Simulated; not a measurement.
# Y on Ni(100): change of the work function, part 3 of 4

Aim: the work function of Ni(100) at several coverages of Y (hollow site), and the dipole that each adsorbate carries.

Plane-wave DFT, PBE, built-in PAW.

So far, work function, upper face (eV): step 2 (the clean slab) 4.88.

**3. Adsorbate added, k-mesh 4×4×1, coverage 0.111 ML (continued)**

Running mean over 1.76 Å of the planar mean; the ramp of the sawtooth is left out. The electron's electrostatic potential energy less the Fermi level by z:

| z (Å) | electron's electrostatic potential energy less the Fermi level (eV) |
| --- | --- |
| 4 | 4.90 |
| 6 | 4.86 |
| 8 | -1.71 |
| 10 | -10.3 |
| 12 | -10.2 |
| 14 | -10.4 |
| 16 | 0.844 |
| 18 | 2.61 |
| 20 | 2.78 |
| 22 | 2.78 |

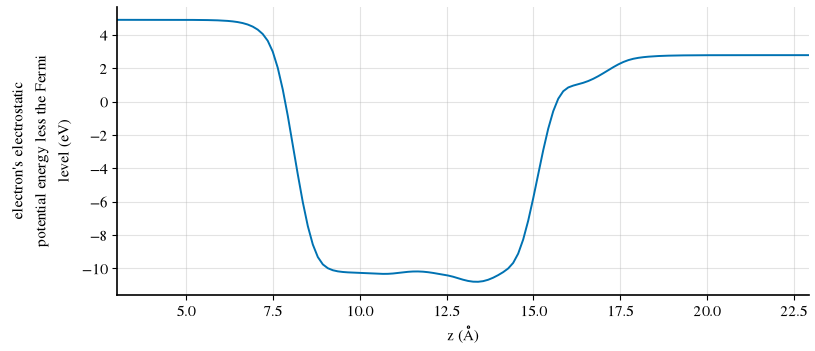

Electron's electrostatic potential energy less the Fermi level, plotted against z.

Site moment by element, in μB:

| element | atoms | mean | spread (r.m.s.) | least | largest |
| --- | --- | --- | --- | --- | --- |
| Ni | 36 | 0.673 | 0.096 | 0.425 | 0.765 |
| Y | 1 | -0.086 | 0.000 | -0.086 | -0.086 |

The atoms farthest from the mean of their element:

| atom | x, y, z (Å) | site moment (μB) |
| --- | --- | --- |
| Ni4 | -0.02, -0.02, 14.25 | 0.425 |
| Ni16 | 2.51, -0.02, 14.25 | 0.425 |
| Ni20 | 2.51, 2.51, 14.25 | 0.425 |
| Ni8 | -0.02, 2.51, 14.25 | 0.425 |
| Ni33 | 6.22, 6.22, 9.00 | 0.765 |
| Ni29 | 6.22, 3.73, 9.00 | 0.765 |
| Ni21 | 3.73, 6.22, 9.00 | 0.765 |
| Ni17 | 3.73, 3.73, 9.00 | 0.765 |

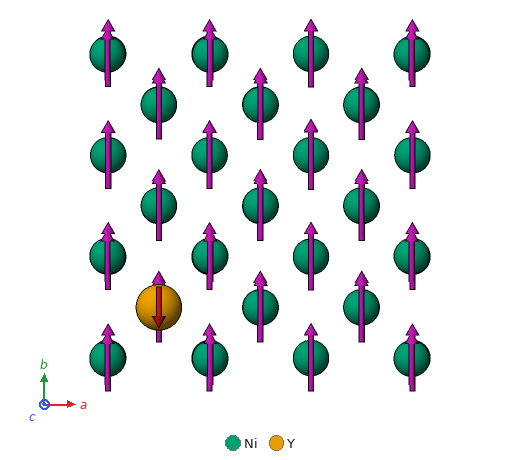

Site moment as arrows, the longest 0.765 μB. Up and down stand for the sign. Arrows give size and sign along the axis of quantisation, drawn up and down the page. Each arrow also spans its atom, so small moments look longer than they are. The two directions have two colours. Some periodic images of atoms are drawn too.

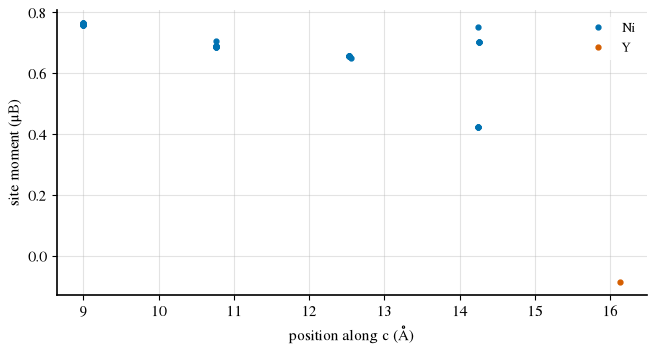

Site moment along the cell.

The relaxation took 7 steps and lowered the energy by 1.9 eV; the largest force on the free atoms ends at 0.013 eV/Å.

The covered face has 2.78 eV, -2.10 eV against the clean one; the bare back face has moved by +0.02 eV, a measure of how thin the slab is.

**4. Adsorbate added, k-mesh 6×6×1, coverage 0.25 ML**

System of this step: YNi16 (Y/Ni(100)). The cell holds 17 atoms: 16 Ni and 1 Y. Its edges and angles: a = 4.978 Å, b = 4.978 Å, c = 25.949 Å, α = 90.0°, β = 90.0°, γ = 90.0°. Vacuum lies along c.

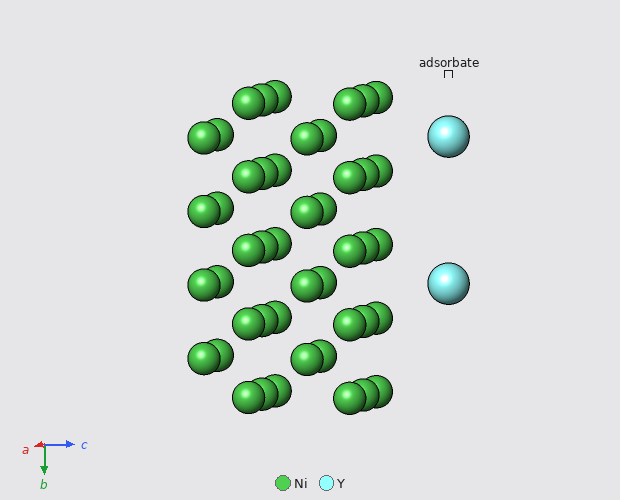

The cell of this step (nickel green, yttrium teal). 1×2×1 cells are drawn. Some periodic images of atoms are drawn too.

Another coverage, to see how the dipoles act on each other as their distance changes.

input.yaml

```yaml
crystal:
  lattice:
    - [4.9780317396, 0.0, 0.0]
    - [0.0, 4.9780317396, 0.0]
    - [0.0, 0.0, 25.949005037]
  atoms:
    - { symbol: Ni, position: [0.25, 0.25, 0.3468341074], spin: 0.76 }
    - { symbol: Ni, position: [0.0, 0.0, 0.414659444], spin: 0.69 }
    - { symbol: Ni, position: [0.25, 0.25, 0.483338338], spin: 0.7 }
    - { symbol: Ni, position: [0.0, 0.0, 0.5485999015], spin: 0.76 }
    - { symbol: Ni, position: [0.25, 0.75, 0.3468341074], spin: 0.76 }
    - { symbol: Ni, position: [0.0, 0.5, 0.414659444], spin: 0.69 }
    - { symbol: Ni, position: [0.25, 0.75, 0.483338338], spin: 0.7 }
    - { symbol: Ni, position: [0.0, 0.5, 0.5485999015], spin: 0.76 }
    - { symbol: Ni, position: [0.75, 0.25, 0.3468341074], spin: 0.76 }
    - { symbol: Ni, position: [0.5, 0.0, 0.414659444], spin: 0.69 }
    - { symbol: Ni, position: [0.75, 0.25, 0.483338338], spin: 0.7 }
    - { symbol: Ni, position: [0.5, 0.0, 0.5485999015], spin: 0.76 }
    - { symbol: Ni, position: [0.75, 0.75, 0.3468341074], spin: 0.76 }
    - { symbol: Ni, position: [0.5, 0.5, 0.414659444], spin: 0.69 }
    - { symbol: Ni, position: [0.75, 0.75, 0.483338338], spin: 0.7 }
    - { symbol: Ni, position: [0.5, 0.5, 0.5485999015], spin: 0.76 }
    - { symbol: "Y", position: [0.25, 0.25, 0.6531658926] }
magnetization:
  spin_polarized: true
kpoints:
  mp_grid: { grid: [6, 6, 1] }
hamiltonian:
  xc: pbe
scf:
  occupations: { method: fermi_dirac, width: 0.1 }
  convergence: { dr2_threshold: 1.0e-08 }
efield:
  axis: 3
  dipole_correction: true
  ramp_position: 0.97
  ramp_width: 0.06
relax:
  f_tol: 0.02
  max_steps: 60
  constraints: [{ sites: [0, 1, 4, 5, 8, 9, 12, 13] }]
output:
  dos: { projected: true, e_range: [-8, 4] }
  write_potential: true
  write_density: true
  volumetric_format: npy
  elf: true
```

On the command line:

```
$ dft run input.yaml --threads 4 --pin off --max-ram 16384MiB --backend cpu --events-out ev --progress --plain --runs-dir out
```

Numbers of over 12 decimals in the logs are rounded to 6 here.

The log of the run:

```text
[...]
Crystal: 17 atoms, lattice volume = 643.037 Å³
Basis set: ecut = 420 eV, 12603 PW (Γ), exchange–correlation on 72×72×360 points (8 copies of the dense FFT grid, shifted against one another)
Bands: 187, of which v1, the nominal top of the filled ones, is band 150 counted from 1 (149 counted from 0)
Symmetry: 8 space group operations
k-points: 10 of 36
[...]
Starting moments: Σ|m| = 11.64 μB on 16 of 17 sites
[...]
SCF iter   1: F=—  HF=-97263.872021 eV  |F-HF|=—  |Δ(HF+E_count)|=         —  Δρ=1.75e-2 (↑1.50e-2 ↓1.75e-2)  dr2=6.83e1  dr2_m=5.37e-1  M=11.553 μB ∫|m|=12.180 μB  β_m=1.00  ethr=3.10e-3  p=-0.000 e·Å  D=-7.71e-7 V/Å  ΔV_dip=0.00 eV  dr2_dipole=1.54e1  V_vac-E_F(+/−)=6.85/6.85 eV  ⟨swp⟩=11.2  Hψ=19162  notcnv=0  defer=194
[...]
SCF iter  22: F=-97277.380753 eV  HF=-97277.380753 eV  |F-HF|=8.73e-11  |Δ(HF+E_count)|=   5.57e-9  Δρ=3.02e-7 (↑1.70e-7 ↓3.02e-7)  dr2=1.48e-9  dr2_m=1.84e-10  M=9.953 μB ∫|m|=11.948 μB  ethr=1.00e-12  p=0.244 e·Å  D=6.85e-2 V/Å  ΔV_dip=-1.78 eV  dr2_dipole=2.09e-10  V_vac-E_F(+/−)=3.11/4.89 eV  ⟨swp⟩=14.8  Hψ=27691  notcnv=0
SCF 1 converged in 22 iterations: F = -97277.380753 eV  dr2 = 1.48e-9
[...]
relax step   1: F+E_penalty+E_count = -97277.38075273 eV  Δ(F+E_penalty+E_count) = +0.000e0 eV  max|allowed force component| = 2.629e0 eV/Å  Δτ_max = 0.0000 Å  (22 SCF iters, accepted)
[...]
SCF iter   1: F=—  HF=-97278.007674 eV  |F-HF|=—  |Δ(HF+E_count)|=         —  Δρ=3.24e-3 (↑2.71e-3 ↓3.24e-3)  dr2=2.98e-1  dr2_m=3.53e-2  M=9.777 μB ∫|m|=11.745 μB  β_m=1.00  ethr=7.97e-5  p=0.244 e·Å  D=6.85e-2 V/Å  ΔV_dip=-1.78 eV  dr2_dipole=2.00e-2  V_vac-E_F(+/−)=3.13/4.91 eV  ⟨swp⟩=1.6  Hψ=12320  notcnv=0  defer=255
[...]
eigensolver tolerance schedule calibrated: the retry pair's looser diagonalisation under-reported the residual by θ = 0.20 (0.13/decade); ethr = c·dr2/N_el runs at the constant in force after the calibration composes with the one it found (an armed cap, an earlier calibration), c = 6.4e-2
[...]
SCF iter   2: F=—  HF=-97277.972890 eV  |F-HF|=—  |Δ(HF+E_count)|=   3.48e-2  Δρ=1.18e-3 (↑1.18e-3 ↓1.10e-3)  dr2=7.18e-2  dr2_m=5.27e-4  M=9.746 μB ∫|m|=11.679 μB  β_m=0.35  ethr=6.33e-5  p=0.249 e·Å  D=7.00e-2 V/Å  ΔV_dip=-1.82 eV  dr2_dipole=3.99e-4  V_vac-E_F(+/−)=3.08/4.90 eV  ⟨swp⟩=2.0  Hψ=4727  notcnv=0  defer=270
[...]
SCF iter  16: F=-97277.971570 eV  HF=-97277.971570 eV  |F-HF|=1.59e-9  |Δ(HF+E_count)|=   2.73e-8  Δρ=8.83e-7 (↑5.39e-7 ↓8.83e-7)  dr2=7.50e-9  dr2_m=8.44e-10  M=9.793 μB ∫|m|=11.680 μB  ethr=2.13e-12  p=0.263 e·Å  D=7.40e-2 V/Å  ΔV_dip=-1.92 eV  dr2_dipole=5.30e-10  V_vac-E_F(+/−)=2.96/4.89 eV  ⟨swp⟩=12.4  Hψ=27503  notcnv=0
SCF 2 converged in 16 iterations: F = -97277.971570 eV  dr2 = 7.50e-9
[...]
relax step   2: F+E_penalty+E_count = -97277.97157001 eV  Δ(F+E_penalty+E_count) = -5.908e-1 eV  max|allowed force component| = 2.595e0 eV/Å  Δτ_max = 0.1973 Å  (16 SCF iters, accepted)
SCF iter   1: F=—  HF=-97278.605636 eV  |F-HF|=—  |Δ(HF+E_count)|=         —  Δρ=4.62e-3 (↑3.44e-3 ↓4.62e-3)  dr2=5.94e-1  dr2_m=6.54e-2  M=9.579 μB ∫|m|=11.452 μB  β_m=1.00  ethr=1.08e-3  p=0.263 e·Å  D=7.40e-2 V/Å  ΔV_dip=-1.92 eV  dr2_dipole=5.29e-2  V_vac-E_F(+/−)=3.00/4.92 eV  ⟨swp⟩=4.0  Hψ=8404  notcnv=0  defer=258
[...]
SCF iter  17: F=-97278.530297 eV  HF=-97278.530297 eV  |F-HF|=8.88e-10  |Δ(HF+E_count)|=   1.27e-8  Δρ=5.54e-7 (↑2.30e-7 ↓5.54e-7)  dr2=4.37e-9  dr2_m=4.25e-10  M=9.522 μB ∫|m|=11.322 μB  ethr=1.23e-12  p=0.295 e·Å  D=8.30e-2 V/Å  ΔV_dip=-2.15 eV  dr2_dipole=2.49e-10  V_vac-E_F(+/−)=2.73/4.89 eV  ⟨swp⟩=11.3  Hψ=25968  notcnv=0
SCF 3 converged in 17 iterations: F = -97278.530297 eV  dr2 = 4.37e-9
relax step   3: F+E_penalty+E_count = -97278.53029674 eV  Δ(F+E_penalty+E_count) = -5.587e-1 eV  max|allowed force component| = 2.076e0 eV/Å  Δτ_max = 0.1962 Å  (17 SCF iters, accepted)
[...]
relax step   4: F+E_penalty+E_count = -97278.85996210 eV  Δ(F+E_penalty+E_count) = -3.297e-1 eV  max|allowed force component| = 9.420e-1 eV/Å  Δτ_max = 0.1950 Å  (16 SCF iters, accepted)
[...]
relax step   5: F+E_penalty+E_count = -97278.95022818 eV  Δ(F+E_penalty+E_count) = -9.027e-2 eV  max|allowed force component| = 2.969e-1 eV/Å  Δτ_max = 0.1970 Å  (15 SCF iters, accepted)
[...]
relax step   6: F+E_penalty+E_count = -97278.96860154 eV  Δ(F+E_penalty+E_count) = -1.837e-2 eV  max|allowed force component| = 6.267e-2 eV/Å  Δτ_max = 0.0245 Å  (15 SCF iters, accepted)
SCF iter   1: F=—  HF=-97278.969240 eV  |F-HF|=—  |Δ(HF+E_count)|=         —  Δρ=2.03e-4 (↑1.41e-4 ↓2.03e-4)  dr2=9.39e-4  dr2_m=8.66e-5  M=8.983 μB ∫|m|=10.625 μB  β_m=1.00  ethr=5.49e-6  p=0.346 e·Å  D=9.75e-2 V/Å  ΔV_dip=-2.53 eV  dr2_dipole=9.82e-5  V_vac-E_F(+/−)=2.37/4.90 eV  ⟨swp⟩=2.1  Hψ=6531  notcnv=0  defer=199
[...]
SCF iter  13: F=-97278.969164 eV  HF=-97278.969164 eV  |F-HF|=1.64e-9  |Δ(HF+E_count)|=   1.14e-9  Δρ=2.75e-7 (↑1.14e-7 ↓2.75e-7)  dr2=1.00e-9  dr2_m=5.38e-11  M=8.986 μB ∫|m|=10.630 μB  ethr=2.51e-12  p=0.346 e·Å  D=9.74e-2 V/Å  ΔV_dip=-2.53 eV  dr2_dipole=6.52e-11  V_vac-E_F(+/−)=2.37/4.90 eV  ⟨swp⟩=9.1  Hψ=22078  notcnv=0
SCF 7 converged in 13 iterations: F = -97278.969164 eV  dr2 = 1.00e-9
relax step   7: F+E_penalty+E_count = -97278.96916398 eV  Δ(F+E_penalty+E_count) = -5.624e-4 eV  max|allowed force component| = 9.294e-3 eV/Å  Δτ_max = 0.0038 Å  (13 SCF iters, accepted)
[...]
SCF converged after 13 iterations
Magnetization: 8.9857 μB (153.9928 up, 145.0072 down)
Absolute magnetization: 10.6403 μB (∫|ρ↑−ρ↓|, with the PAW one-centre terms)
[...]
Per-site moments (μB) at R_I (Å): [(0.755238, 1.026719), (0.684829, 1.018640), (0.641106, 1.018780), (0.376364, 1.008874), (0.765341, 1.026719), (0.684829, 1.018640), (0.612799, 1.019386), (0.376364, 1.008874), (0.765341, 1.026719), (0.684829, 1.018640), (0.612799, 1.019386), (0.376364, 1.008874), (0.755336, 1.026719), (0.684829, 1.018640), (0.567347, 1.018640), (0.376364, 1.008874), (-0.068721, 1.071566)]
Free energy (F): -97278.969164 eV
[...]
Internal energy: -97278.062769 eV  (E = F + TS)
E sigma→0 (E₀):  -97278.515967 eV
Entropy (-TS):   -0.906395 eV (-53.317 meV/atom)
Fermi energy:    3.010887 eV
Dipole field:    D = 0.097400 V/Å  (p = 0.346126 e·Å, saw-weighted, corrected)
Work function:   Φ+ = 2.3707 eV   Φ− = 4.8982 eV
[...]
--- Forces (eV/Å), atoms counted from 1 ---
  atom   1  Ni    -0.00000000     0.00000000     0.35123271
  atom   2  Ni     0.06154664     0.06154664    -0.32977501
  atom   3  Ni    -0.00000000     0.00000000     0.00484409
  atom   4  Ni    -0.00707438    -0.00707438    -0.00079759
  atom   5  Ni    -0.00000000     0.00000000     0.31443477
  atom   6  Ni     0.06154664    -0.06154664    -0.32977501
  atom   7  Ni     0.00000000     0.00000000    -0.00101925
  atom   8  Ni    -0.00707438     0.00707438    -0.00079759
  atom   9  Ni    -0.00000000     0.00000000     0.31443477
  atom  10  Ni    -0.06154664     0.06154664    -0.32977501
  atom  11  Ni    -0.00000000     0.00000000    -0.00101925
  atom  12  Ni     0.00707438    -0.00707438    -0.00079759
  atom  13  Ni     0.00000000     0.00000000     0.33913036
  atom  14  Ni    -0.06154664    -0.06154664    -0.32977501
  atom  15  Ni     0.00000000     0.00000000    -0.00903696
  atom  16  Ni     0.00707438     0.00707438    -0.00079759
  atom  17  Y     -0.00000000     0.00000000     0.00929410
  max |Σ_I F_I| component: 4.92e-6 eV/Å
--- Band table (eV; the first three rows and the last of 20) ---
  k-point 0 ↑: bands = [... 146 lower, 2.4961, 2.5856, 2.5877, 2.6310, 2.8213, 2.9821, 3.0888, 3.1339, ... 33 higher]
  k-point 1 ↑: bands = [... 146 lower, 2.4720, 2.4919, 2.5068, 2.5746, 2.6826, 2.7256, 2.8207, 2.8699, ... 33 higher]
  k-point 2 ↑: bands = [... 146 lower, 2.4181, 2.4379, 2.4449, 2.4954, 2.5194, 2.5574, 2.5788, 3.0233, ... 33 higher]
  k-point 9 ↓: bands = [... 146 lower, 2.7479, 2.7654, 3.1366, 3.2013, 3.2013, 3.2356, 3.2530, 3.3069, ... 33 higher]
--- Relaxed structure (7 steps of the walk, 7 accepted, 0 SCFs on fresh bases) ---
  F+E_penalty+E_count = -97278.96916398 eV   max|allowed force component| = 9.294e-3 eV/Å
  atoms:
    - { symbol: Ni, position: [0.25, 0.25, 0.346834] }
    - { symbol: Ni, position: [0.0, 0.0, 0.414659] }
    - { symbol: Ni, position: [0.25, 0.25, 0.484392] }
    - { symbol: Ni, position: [-0.00434515, -0.00434515, 0.549945] }
    - { symbol: Ni, position: [0.25, 0.750000, 0.346834] }
    - { symbol: Ni, position: [0.0, 0.5, 0.414659] }
    - { symbol: Ni, position: [0.25, 0.750000, 0.483103] }
    - { symbol: Ni, position: [-0.00434515, 0.504345, 0.549945] }
    - { symbol: Ni, position: [0.750000, 0.25, 0.346834] }
    - { symbol: Ni, position: [0.5, 0.0, 0.414659] }
    - { symbol: Ni, position: [0.750000, 0.25, 0.483103] }
    - { symbol: Ni, position: [0.504345, -0.00434515, 0.549945] }
    - { symbol: Ni, position: [0.750000, 0.750000, 0.346834] }
    - { symbol: Ni, position: [0.5, 0.5, 0.414659] }
    - { symbol: Ni, position: [0.750000, 0.750000, 0.481413] }
    - { symbol: Ni, position: [0.504345, 0.504345, 0.549945] }
    - { symbol: Y, position: [0.25, 0.25, 0.622473] }
```

Run time: 17 min. Hardware: 4 threads of Arm Neoverse V1, shared host; peak memory 3.9 GiB; 66 min of CPU time.

The steps of the relaxation:

| step | energy less that of the first step (eV) | largest force component (eV/Å) |
| --- | --- | --- |
| 1 | 0.0000 | 2.6290 |
| 2 | -0.5908 | 2.5955 |
| 3 | -1.1495 | 2.0764 |
| 4 | -1.4792 | 0.9420 |
| 5 | -1.5695 | 0.2969 |
| 6 | -1.5878 | 0.0627 |
| 7 | -1.5884 | 0.0093 |

Forces are held to the 8 operations that the run works with; a distortion that breaks them can't arise in this run.

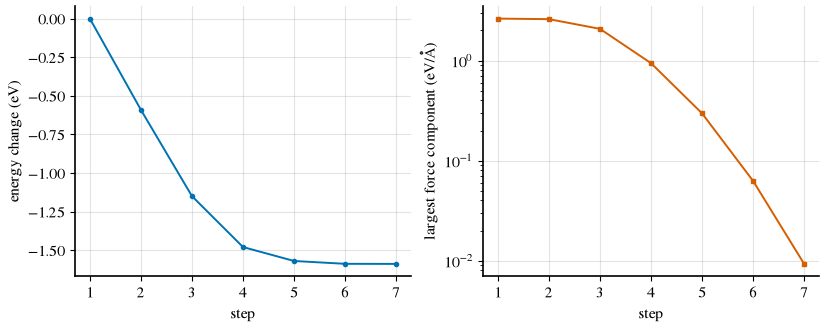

Energy and largest force along the relaxation.

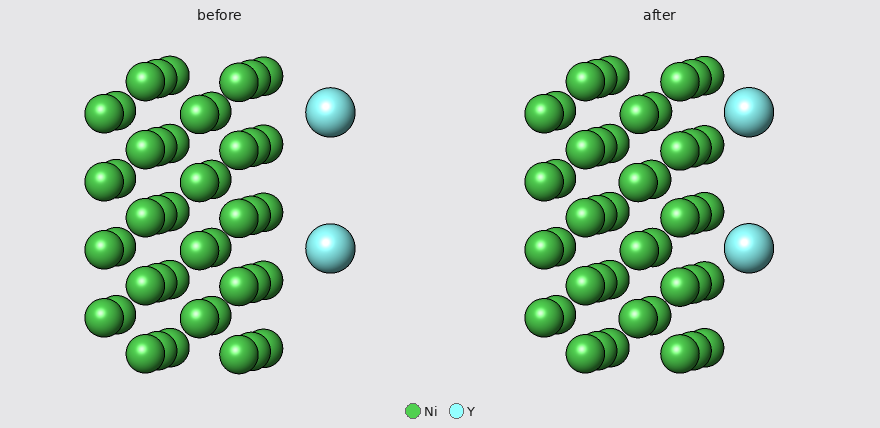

The structure before and after the relaxation, drawn at the same scale.

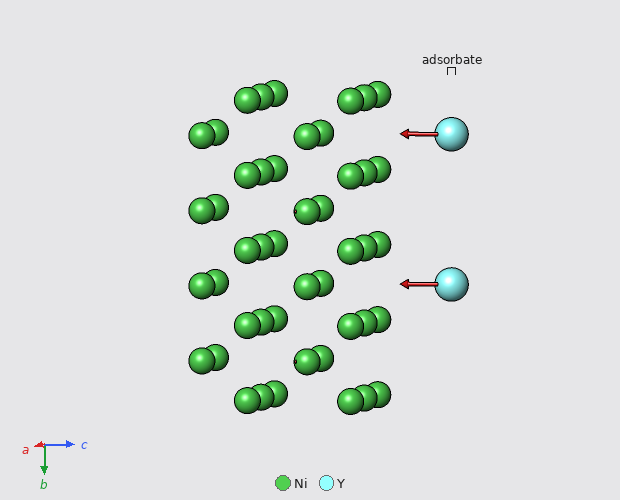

Displacements in the relaxation, exaggerated; the longest in the cell stands for 0.80 Å. 1×2×1 cells are drawn. Some periodic images of atoms are drawn too.

The atoms that moved most (Å):

| atom | dx | dy | dz | length |
| --- | --- | --- | --- | --- |
| Y17 | 0.000 | 0.000 | -0.796 | 0.796 |
| Ni15 | 0.000 | 0.000 | -0.050 | 0.050 |
| Ni4 | -0.022 | -0.022 | 0.035 | 0.046 |
| Ni12 | 0.022 | -0.022 | 0.035 | 0.046 |
| Ni8 | -0.022 | 0.022 | 0.035 | 0.046 |
| Ni16 | 0.022 | 0.022 | 0.035 | 0.046 |
| Ni3 | 0.000 | 0.000 | 0.027 | 0.027 |
| Ni11 | 0.000 | 0.000 | -0.006 | 0.006 |

The relaxed structure:

```xyz
17
Lattice="4.9780 0.0000 0.0000 0.0000 4.9780 0.0000 0.0000 0.0000 25.9490" Properties=species:S:1:pos:R:3
Ni    1.2445    1.2445    9.0000
Ni    0.0000    0.0000   10.7600
Ni    1.2445    1.2445   12.5695
Ni   -0.0216   -0.0216   14.2705
Ni    1.2445    3.7335    9.0000
Ni    0.0000    2.4890   10.7600
Ni    1.2445    3.7335   12.5360
Ni   -0.0216    2.5106   14.2705
Ni    3.7335    1.2445    9.0000
Ni    2.4890    0.0000   10.7600
Ni    3.7335    1.2445   12.5360
Ni    2.5106   -0.0216   14.2705
Ni    3.7335    3.7335    9.0000
Ni    2.4890    2.4890   10.7600
Ni    3.7335    3.7335   12.4922
Ni    2.5106    2.5106   14.2705
Y     1.2445    1.2445   16.1526
```

Numbers from this step:

```
energy at zero smearing        : -97278.5160 eV
total moment                   : 8.986 μB
work function, upper face      : 2.371 eV
work function, lower face      : 4.898 eV
dipole along the normal        : 0.3461 e·Å
step between the vacuum levels : -2.527 eV
```

Running mean over 1.76 Å of the planar mean; the ramp of the sawtooth is left out. Electron's electrostatic potential energy less the Fermi level against z:

| z (Å) | electron's electrostatic potential energy less the Fermi level (eV) |
| --- | --- |
| 4 | 4.90 |
| 6 | 4.86 |
| 8 | -1.71 |
| 10 | -10.3 |
| 12 | -10.2 |
| 14 | -10.3 |
| 16 | -2.59 |
| 18 | 1.62 |
| 20 | 2.34 |
| 22 | 2.37 |

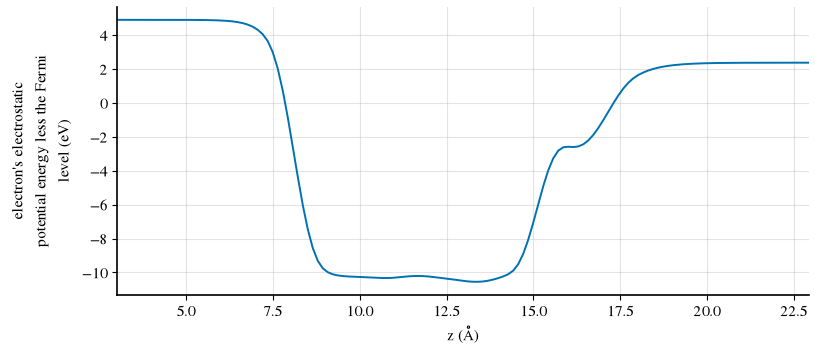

Electron's electrostatic potential energy less the Fermi level against z.

[end of part 3 of 4]

[Logs are printed without paths, hosts, clocks, repeated set-up lines and the standing remarks that a program may print on its own settings, such as how far it seeks lower states.]

[Hosts, paths, dates, database ids (printed as entryN), source tags and the programs' standing remarks are cut or masked in the printed files.]

[Maps of the electrostatic potential energy from the program leave out the sawtooth potential of an applied field or a dipole correction, so their vacuum need not be flat; planar profiles and work functions include it.]
